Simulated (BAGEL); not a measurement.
# One shape, several levels: triplet BNH3F3

Aim: a comparison of 6 runs (UHF/STO-3G, UHF/3-21G, ROHF/6-31G*, UHF/6-31G*, ROHF/cc-pVDZ, UHF/cc-pVDZ) of triplet BNH3F3. 

Program for the calculation: BAGEL 1.2.2.

**1. The structure to begin with**

BNH3F3 has 8 atoms, charge 0, and is taken as a triplet. SMILES of the parent species: `[NH3+][B-](F)(F)F`. The shape is that of a PBE0-D4/def2-TZVP optimisation. That shape belongs to the parent species and isn't relaxed for this state.

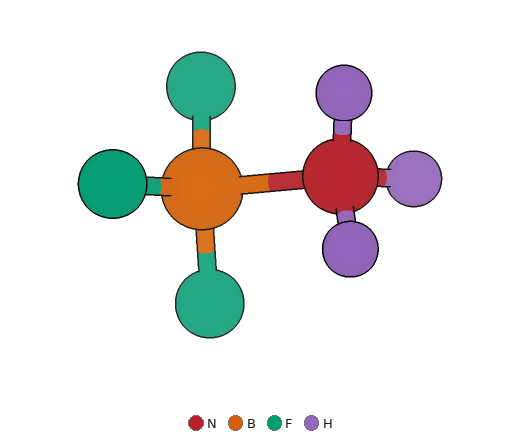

The structure, seen from a chosen angle (nitrogen red, boron orange, fluorine teal, hydrogen purple).

**2. The energy at UHF/STO-3G (density fitting with qzvpp-jkfit) (run 1)**

hf.json reads:

```json
{ "bagel" : [

{
  "title" : "molecule",
  "basis" : "sto-3g",
  "df_basis" : "qzvpp-jkfit",
  "angstrom" : "true",
  "geometry" : [
    { "atom" : "N", "xyz" : [      -0.501800,      -0.052400,       0.645700 ] },
    { "atom" : "B", "xyz" : [       0.531500,       0.038700,      -0.668100 ] },
    { "atom" : "F", "xyz" : [       1.521100,      -0.860400,      -0.378100 ] },
    { "atom" : "F", "xyz" : [      -0.251400,      -0.312100,      -1.733900 ] },
    { "atom" : "F", "xyz" : [       0.943600,       1.343300,      -0.679400 ] },
    { "atom" : "H", "xyz" : [      -1.280300,       0.587300,       0.522000 ] },
    { "atom" : "H", "xyz" : [      -0.006300,       0.194600,       1.496700 ] },
    { "atom" : "H", "xyz" : [      -0.864300,      -0.996100,       0.739300 ] }
  ]
},

{
  "title" : "uhf",
  "nopen" : 2
},

{
  "title" : "print",
  "file" : "orbitals.molden",
  "orbitals" : "true"
}

]}
```

The run is started by

```console
$ BAGEL_NUM_THREADS=1 BAGEL hf.json > hf.out
```

The program printed:

```text
* using 1 threads per process

  ===============================================================
  ===============================================================

  *** Geometry ***

  { "atom" : "N", "xyz" : [     -0.948265,     -0.099022,      1.220196 ] },
  { "atom" : "B", "xyz" : [      1.004389,      0.073132,     -1.262526 ] },
  { "atom" : "F", "xyz" : [      2.874462,     -1.625920,     -0.714505 ] },
  { "atom" : "F", "xyz" : [     -0.475077,     -0.589784,     -3.276596 ] },
  { "atom" : "F", "xyz" : [      1.783146,      2.538469,     -1.283880 ] },
  { "atom" : "H", "xyz" : [     -2.419416,      1.109836,      0.986437 ] },
  { "atom" : "H", "xyz" : [     -0.011905,      0.367741,      2.828353 ] },
  { "atom" : "H", "xyz" : [     -1.633290,     -1.882356,      1.397075 ] },

  Number of auxiliary basis functions:      437

  Since a DF basis is specified, we compute 2- and 3-index integrals:
    o Being stored without compression. Storage requirement is 0.003 GB

  Number of basis functions:       28
  Number of electrons      :       42

    * METHOD: MOLECULE                             0.12

  *** Open-shell HF ***

  === Nuclear Repulsion ===
   191.4391230846

      * DIIS with orbital gradients will be used.

  === UHF iteration (sto-3g) ===
      0       -373.43805178          0.04224899           0.03
      1       -373.56482381          0.01232957           0.03
      2       -373.57852710          0.00404875           0.03
      3       -373.58090334          0.00125446           0.03
      4       -373.58247887          0.00099621           0.03
      5       -373.58406382          0.00077811           0.03
      6       -373.58548197          0.00032537           0.03
      7       -373.58552153          0.00018246           0.03
      8       -373.58559717          0.00005769           0.03
      9       -373.58559771          0.00004647           0.03
[... 25 lines of this table left out ...]
     35       -373.58559911          0.00000001           0.03
     36       -373.58559911          0.00000001           0.03
     37       -373.58559911          0.00000001           0.03
     38       -373.58559911          0.00000001           0.03
    * SCF iteration converged.

    * S^2 (UHF) is 2.0269

    * Permanent dipole moment:
           (    0.372997,     0.017809,    -0.455273) a.u.

    * METHOD: UHF                                  1.36

    * METHOD: PRINT                                0.00

  ===============================================================
```

Run time: 1.6 s. Hardware: 1 thread of Arm Neoverse V2, shared host.

**3. A single-point energy at UHF/3-21G (density fitting with qzvpp-jkfit) (run 2)**

job.json reads:

```json
{ "bagel" : [

{
  "title" : "molecule",
  "basis" : "3-21g",
  "df_basis" : "qzvpp-jkfit",
  "angstrom" : "true",
  "geometry" : [
    { "atom" : "N", "xyz" : [   -0.501800,   -0.052400,    0.645700 ] },
    { "atom" : "B", "xyz" : [    0.531500,    0.038700,   -0.668100 ] },
    { "atom" : "F", "xyz" : [    1.521100,   -0.860400,   -0.378100 ] },
    { "atom" : "F", "xyz" : [   -0.251400,   -0.312100,   -1.733900 ] },
    { "atom" : "F", "xyz" : [    0.943600,    1.343300,   -0.679400 ] },
    { "atom" : "H", "xyz" : [   -1.280300,    0.587300,    0.522000 ] },
    { "atom" : "H", "xyz" : [   -0.006300,    0.194600,    1.496700 ] },
    { "atom" : "H", "xyz" : [   -0.864300,   -0.996100,    0.739300 ] }
  ]
},
{ "title" : "uhf", "nopen" : 2 },
{ "title" : "print", "file" : "orbitals.molden", "orbitals" : "true" }

]}
```

The run is started by

```console
$ BAGEL_NUM_THREADS=1 BAGEL job.json > job.out
```

The program printed:

```text
* using 1 threads per process

  ===============================================================
  ===============================================================

  *** Geometry ***

  { "atom" : "N", "xyz" : [     -0.948265,     -0.099022,      1.220196 ] },
  { "atom" : "B", "xyz" : [      1.004389,      0.073132,     -1.262526 ] },
  { "atom" : "F", "xyz" : [      2.874462,     -1.625920,     -0.714505 ] },
  { "atom" : "F", "xyz" : [     -0.475077,     -0.589784,     -3.276596 ] },
  { "atom" : "F", "xyz" : [      1.783146,      2.538469,     -1.283880 ] },
  { "atom" : "H", "xyz" : [     -2.419416,      1.109836,      0.986437 ] },
  { "atom" : "H", "xyz" : [     -0.011905,      0.367741,      2.828353 ] },
  { "atom" : "H", "xyz" : [     -1.633290,     -1.882356,      1.397075 ] },

  Number of auxiliary basis functions:      437

  Since a DF basis is specified, we compute 2- and 3-index integrals:
    o Being stored without compression. Storage requirement is 0.009 GB

  Number of basis functions:       51
  Number of electrons      :       42

    * METHOD: MOLECULE                             0.14

  *** Open-shell HF ***

  === Nuclear Repulsion ===
   191.4391230846

      * DIIS with orbital gradients will be used.

  === UHF iteration (3-21g) ===
      0       -376.79999322          0.05955138           0.06
      1       -376.94400387          0.03412020           0.06
      2       -376.97879997          0.01992228           0.06
      3       -376.99502839          0.00125089           0.06
      4       -376.99564963          0.00066114           0.06
      5       -376.99583571          0.00030127           0.06
      6       -376.99588634          0.00007412           0.06
      7       -376.99588955          0.00002633           0.06
      8       -376.99589027          0.00001116           0.06
      9       -376.99589038          0.00000480           0.06
     10       -376.99589040          0.00000193           0.06
     11       -376.99589040          0.00000067           0.06
     12       -376.99589040          0.00000033           0.07
     13       -376.99589040          0.00000025           0.06
     14       -376.99589040          0.00000019           0.06
     15       -376.99589040          0.00000014           0.06
     16       -376.99589040          0.00000010           0.06
     17       -376.99589040          0.00000004           0.06
     18       -376.99589040          0.00000002           0.06
     19       -376.99589040          0.00000001           0.06
    * SCF iteration converged.

    * S^2 (UHF) is 2.0102

    * Permanent dipole moment:
           (    0.681879,     0.059245,    -0.865670) a.u.

    * METHOD: UHF                                  1.37

    * METHOD: PRINT                                0.01

  ===============================================================
```

Wall time 1.7 s (1 thread of Arm Neoverse V2, shared host).

Runs 3 to 5 aren't shown in full; the table further down has their settings and results.

**4. The energy at UHF/cc-pVDZ (density fitting with qzvpp-jkfit) (run 6)**

job.json reads:

```json
{ "bagel": [

{
  "title": "molecule",
  "basis": "cc-pvdz.json",
  "df_basis": "qzvpp-jkfit",
  "angstrom": true,
  "geometry": [
    { "atom": "N", "xyz": [      -0.501800,      -0.052400,       0.645700 ] },
    { "atom": "B", "xyz": [       0.531500,       0.038700,      -0.668100 ] },
    { "atom": "F", "xyz": [       1.521100,      -0.860400,      -0.378100 ] },
    { "atom": "F", "xyz": [      -0.251400,      -0.312100,      -1.733900 ] },
    { "atom": "F", "xyz": [       0.943600,       1.343300,      -0.679400 ] },
    { "atom": "H", "xyz": [      -1.280300,       0.587300,       0.522000 ] },
    { "atom": "H", "xyz": [      -0.006300,       0.194600,       1.496700 ] },
    { "atom": "H", "xyz": [      -0.864300,      -0.996100,       0.739300 ] }
  ]
},

{
  "title": "uhf",
  "nopen": 2
},

{
  "title": "print",
  "file": "orbitals.molden",
  "orbitals": true
}

]}
```

The basis set cc-pVDZ is read from a file made from the Basis Set Exchange's data (not shown).

The run is started by

```console
$ BAGEL_NUM_THREADS=1 BAGEL job.json > job.out
```

The program printed:

```text
* using 1 threads per process

  ===============================================================
  ===============================================================

  *** Geometry ***

  { "atom" : "N", "xyz" : [     -0.948265,     -0.099022,      1.220196 ] },
  { "atom" : "B", "xyz" : [      1.004389,      0.073132,     -1.262526 ] },
  { "atom" : "F", "xyz" : [      2.874462,     -1.625920,     -0.714505 ] },
  { "atom" : "F", "xyz" : [     -0.475077,     -0.589784,     -3.276596 ] },
  { "atom" : "F", "xyz" : [      1.783146,      2.538469,     -1.283880 ] },
  { "atom" : "H", "xyz" : [     -2.419416,      1.109836,      0.986437 ] },
  { "atom" : "H", "xyz" : [     -0.011905,      0.367741,      2.828353 ] },
  { "atom" : "H", "xyz" : [     -1.633290,     -1.882356,      1.397075 ] },

  Number of auxiliary basis functions:      437

  Since a DF basis is specified, we compute 2- and 3-index integrals:
    o Being stored without compression. Storage requirement is 0.025 GB

  Number of basis functions:       85
  Number of electrons      :       42

    * METHOD: MOLECULE                             0.17

  *** Open-shell HF ***

  === Nuclear Repulsion ===
   191.4391230846

      * DIIS with orbital gradients will be used.

  === UHF iteration (cc-pvdz.json) ===
      0       -378.79404412          0.03038914           0.13
      1       -378.98913780          0.01904806           0.12
      2       -379.03966619          0.01129087           0.12
      3       -379.06610409          0.00125886           0.12
      4       -379.06706139          0.00058976           0.12
      5       -379.06733639          0.00023660           0.12
      6       -379.06740684          0.00006043           0.12
      7       -379.06741333          0.00002333           0.12
      8       -379.06741485          0.00000757           0.12
      9       -379.06741502          0.00000388           0.12
     10       -379.06741507          0.00000104           0.12
     11       -379.06741507          0.00000044           0.12
     12       -379.06741507          0.00000015           0.12
     13       -379.06741507          0.00000008           0.12
     14       -379.06741507          0.00000006           0.12
     15       -379.06741507          0.00000004           0.12
     16       -379.06741507          0.00000003           0.12
     17       -379.06741507          0.00000002           0.12
     18       -379.06741507          0.00000001           0.12
     19       -379.06741507          0.00000001           0.12
    * SCF iteration converged.

    * S^2 (UHF) is 2.0122

    * Permanent dipole moment:
           (    0.465432,     0.040554,    -0.590988) a.u.

    * METHOD: UHF                                  2.48

    * METHOD: PRINT                                0.01

  ===============================================================
```

Wall time 2.8 s (1 thread of Arm Neoverse V2, shared host); peak memory 0.1 GiB.

**5. The series**

| run | level | energy (Eh) | dipole moment (D) | ⟨S²⟩ | wall time |
| --- | --- | --- | --- | --- | --- |
| 1 | UHF/STO-3G (density fitting with qzvpp-jkfit) | -373.585599 | 1.50 | 2.027 | 1.6 s |
| 2 | UHF/3-21G (density fitting with qzvpp-jkfit) | -376.995890 | 2.80 | 2.010 | 1.7 s |
| 3 | ROHF/6-31G* (density fitting with qzvpp-jkfit, spherical functions) | -379.018159 | 2.55 | 2.000 | 2.5 s |
| 4 | UHF/6-31G* (density fitting with qzvpp-jkfit, spherical functions) | -379.024098 | 2.41 | 2.012 | 2.5 s |
| 5 | ROHF/cc-pVDZ (density fitting with qzvpp-jkfit) | -379.061424 | 2.06 | 2.000 | 2.6 s |
| 6 | UHF/cc-pVDZ (density fitting with qzvpp-jkfit) | -379.067415 | 1.91 | 2.012 | 2.8 s |

**6. Outcome**

| quantity | value |
| --- | --- |
| run 6: total energy | -379.06742 Eh |
| run 6: dipole moment | 1.91 D |
| run 6: ⟨S²⟩ | 2.012 |

The dipole moment (its size) runs from 1.50 D (UHF/STO-3G) to 2.80 D (UHF/3-21G). In run 1 the basis is minimal, so the values are rough. All runs together took 14 s, the longest 2.8 s.
